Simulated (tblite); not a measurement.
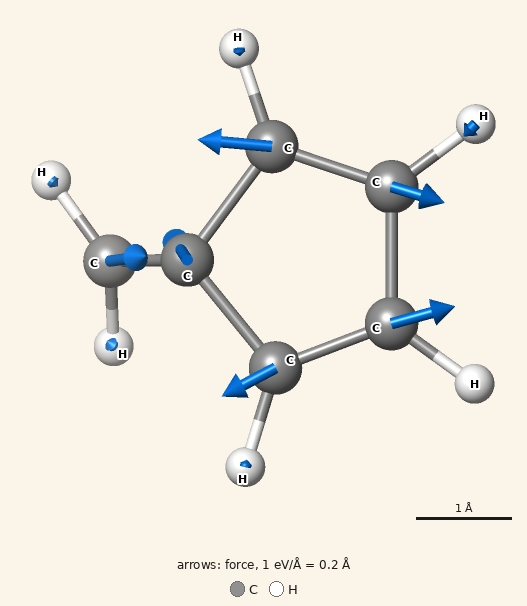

Starting geometry of C6H6 (charge +1, multiplicity 2) with the computed forces as blue arrows. Style: ball-and-stick. Shown at a tilt.

These are results of GFN2-xTB geometry optimisation, gas phase in tblite, not measurements. 

> Is this structure relaxed? If not, where do the atoms go?

It isn't relaxed: the largest force vector, on a C atom, is 5.56 eV/Å. The final displacements have little in common with the starting forces (cosine between the two patterns 0.21). The largest move after the best rigid fit is that of an H atom, 0.83 Å. By element the largest moves are H 0.83 Å, C 0.61 Å. Near-neighbour distances that change, for instance: C–C 1.489 → 1.347 Å, C–C 1.314 → 1.400 Å, C–C 1.340 → 1.400 Å, C–C 1.491 → 1.453 Å. Bond angles that change, for instance: C–C–C 112.3° → 127.4°, C–C–C 114.4° → 127.4°, C–C–H 117.7° → 121.5°. After 56 geometry steps the energy has fallen by 143.1 kJ/mol.

Time and hardware: the GFN2-xTB geometry optimisation behind this (12 atoms in its input) took 0.23 s of wall time on one thread of Arm Neoverse V1, with a peak memory of 0.18 GiB. The host was shared, so the time is rough.
